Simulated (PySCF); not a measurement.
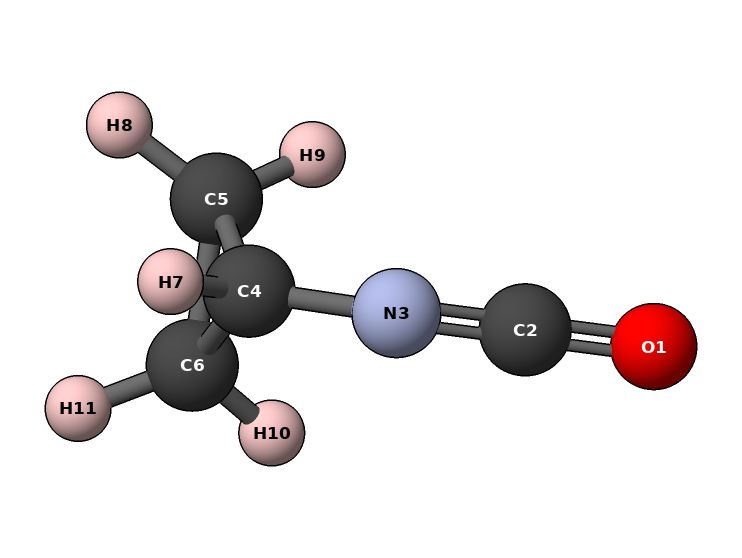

The questions are on isotropic NMR shieldings of the H atoms. The geometry was computed by an optimisation with PBE0-D3(BJ)/def2-SVP. No frequency run is at hand to confirm it as a minimum. Method: GIAO PBE0/pcSseg-1 NMR shielding, non-relativistic, IEF-PCM dichloromethane (PySCF 2.14.0).

Give the isotropic NMR shieldings of the H atoms atom by atom.

```tsv
atom	σ (ppm)
H7	28.99
H8	30.31
H9	30.53
H10	30.51
H11	30.32
```

Run time: the PBE0/pcSseg-1 NMR shielding run behind this (11 atoms in its input) took 7.8 s on one thread of Arm Neoverse V1, with a peak memory of 0.77 GiB. The host was shared, so the time is rough.
